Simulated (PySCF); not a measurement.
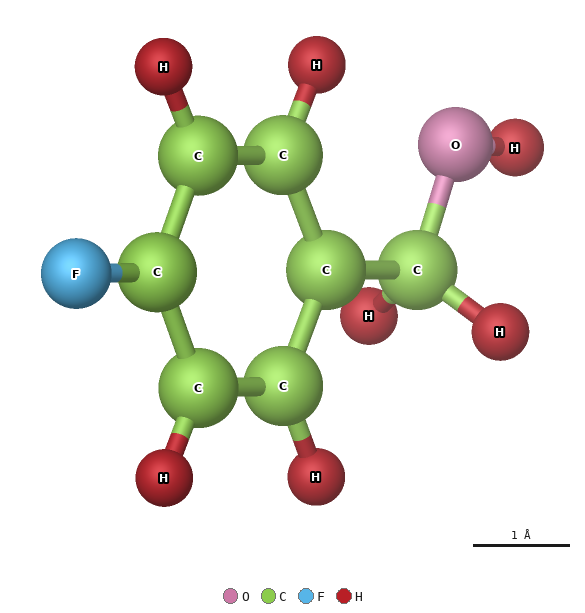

Fig. 1: The structure as given in the input (ball-and-stick view, seen at a tilt). Bond lengths as drawn: C–C 1.39 to 1.51 Å, C–F 1.33 Å, C–H 1.09 to 1.11 Å, C–O 1.40 Å and H–O 0.96 Å.

**Spin–spin coupling calculation of C7H7FO**

The run: spin–spin coupling calculation of C7H7FO, SMILES OCc1ccc(F)cc1. Method and program: B3LYP/pcSseg-1 H:pcJ-1 F:pcJ-1 indirect spin-spin coupling, non-relativistic, gas phase (PySCF 2.14.0).

The geometry comes from this level: PBE0-D3(BJ)/def2-SVP.

### Input
```
{"job": {"xc": "B3LYP", "basis": {"default": "pcSseg-1", "H": "pcJ-1", "F": "pcJ-1"}, "nuclei": ["H", "F", "P", "Si", "B"], "kind": "j"}, "charge": 0, "multiplicity": 1}
O     -2.762305     0.562417     0.743992
C     -1.979652    -0.279237    -0.052901
C     -0.607736    -0.433570     0.547335
C      0.380369    -1.151142    -0.135188
C      1.653046    -1.309650     0.403777
C      1.933626    -0.739017     1.640530
F      3.154103    -0.881774     2.160597
C      0.972926    -0.022626     2.340435
C     -0.298277     0.126738     1.787446
H     -3.622522     0.662079     0.328317
H     -1.868978     0.116661    -1.083371
H     -2.435918    -1.286526    -0.152322
H      0.155846    -1.594397    -1.109956
H      2.433068    -1.865124    -0.119772
H      1.229579     0.411554     3.308520
H     -1.069079     0.689329     2.315606
```

The first line tells a small driver script what to run in PySCF; the rest is the geometry in Å.

Hardware: 1 CPU thread, shared host.

Run as:
```bash
OMP_NUM_THREADS=1 python <driver script> task.json out
```

### Output
```
coarse grid: 14120 points
cycle   1  E = -445.7877852768  dE =  1.457e+00  |g| = 8.072e-01  |ddm| = 3.771e+00
cycle   2  E = -445.6586526023  dE =  1.291e-01  |g| = 1.179e+00  |ddm| = 1.964e+00
cycle   3  E = -445.9042820653  dE = -2.456e-01  |g| = 1.175e-01  |ddm| = 1.325e+00
cycle   4  E = -445.9068590929  dE = -2.577e-03  |g| = 5.600e-02  |ddm| = 1.573e-01
cycle   5  E = -445.9075833957  dE = -7.243e-04  |g| = 2.118e-02  |ddm| = 6.519e-02
cycle   6  E = -445.9076961257  dE = -1.127e-04  |g| = 4.406e-03  |ddm| = 2.341e-02
cycle   7  E = -445.9077006038  dE = -4.478e-06  |g| = 1.096e-03  |ddm| = 4.657e-03
final grid: 138872 points
cycle   8  E = -445.9903111746  dE = -7.580e-05  |g| = 6.570e-03  |ddm| = 3.628e-02
cycle   9  E = -445.9903015430  dE =  9.632e-06  |g| = 9.704e-03  |ddm| = 1.452e-02
cycle  10  E = -445.9903203012  dE = -1.876e-05  |g| = 1.142e-03  |ddm| = 9.718e-03
cycle  11  E = -445.9903205570  dE = -2.558e-07  |g| = 3.035e-04  |ddm| = 1.327e-03
cycle  12  E = -445.9903205709  dE = -1.399e-08  |g| = 2.057e-04  |ddm| = 4.273e-04
cycle  13  E = -445.9903205814  dE = -1.050e-08  |g| = 1.733e-05  |ddm| = 1.925e-04
cycle  14  E = -445.9903205815  dE = -6.753e-11  |g| = 4.445e-06  |ddm| = 2.004e-05
```

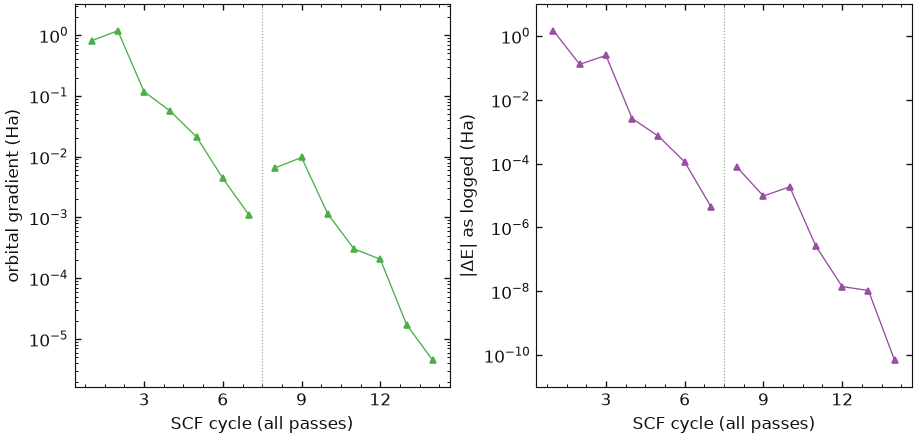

Fig. 2: Convergence of the self-consistent field: orbital gradient and size of the energy change against the SCF cycle. The dotted line marks the change from a coarse to the final integration grid. The first 7 cycles use a coarse grid, the final grid takes over at cycle 8, and the field converges after 14 cycles in all.

```
converged SCF energy = -445.9903205815

Indirect spin-spin couplings (Hz)
  i      j    bonds     total        FC       PSO       DSO        SD
  6 F    9 H    7     -0.316    -0.097     0.761    -0.961    -0.020
  6 F   10 H    6      1.772     2.091     0.561    -0.802    -0.078
  6 F   11 H    6      2.109     2.427     0.551    -0.795    -0.074
  6 F   12 H    4      4.486     4.767     1.191    -1.338    -0.133
  6 F   13 H    3      8.566    12.087    -2.606    -0.073    -0.842
  6 F   14 H    3      8.784    12.455    -2.743    -0.074    -0.855
  6 F   15 H    4      5.001     5.220     1.207    -1.299    -0.127
  9 H   10 H    3      1.624     1.813     0.627    -0.816         -
  9 H   11 H    3      1.080     1.289     0.723    -0.933         -
  9 H   14 H    6     -0.184     0.008     1.050    -1.241         -
  9 H   15 H    5     -0.349    -0.084     1.840    -2.105         -
 10 H   11 H    2    -14.394   -14.370     1.729    -1.753         -
 10 H   12 H    4     -0.938    -1.120    -0.957     1.139         -
 10 H   13 H    5      0.312     0.429     0.620    -0.737         -
 10 H   14 H    5      0.477     0.678     0.976    -1.178         -
 10 H   15 H    4     -1.620    -1.393     1.097    -1.324         -
 11 H   12 H    4     -1.117    -1.240    -0.661     0.784         -
 11 H   13 H    5      0.381     0.507     0.654    -0.780         -
 11 H   14 H    5      0.462     0.655     0.931    -1.125         -
 11 H   15 H    4     -1.750    -1.551     0.890    -1.088         -
 12 H   13 H    3      9.514     9.723     0.041    -0.251         -
 12 H   14 H    5      0.169     0.490     1.475    -1.796         -
 12 H   15 H    4      1.865     2.186     1.530    -1.851         -
 13 H   14 H    4      2.384     2.708     1.631    -1.954         -
 14 H   15 H    3      9.736     9.896     0.041    -0.201         -
```

### Results in brief

| quantity | value |
| --- | --- |
| outcome | converged |
| total energy | −445.990321 hartree |
| HOMO | −6.60 eV |
| LUMO | −0.57 eV |
| dipole moment | 3.20 D |
| wall time | 64 s |
| peak memory | 1.1 GiB |

Hardware used: one thread of Intel Xeon Platinum 8259CL. The machine was shared with other jobs.
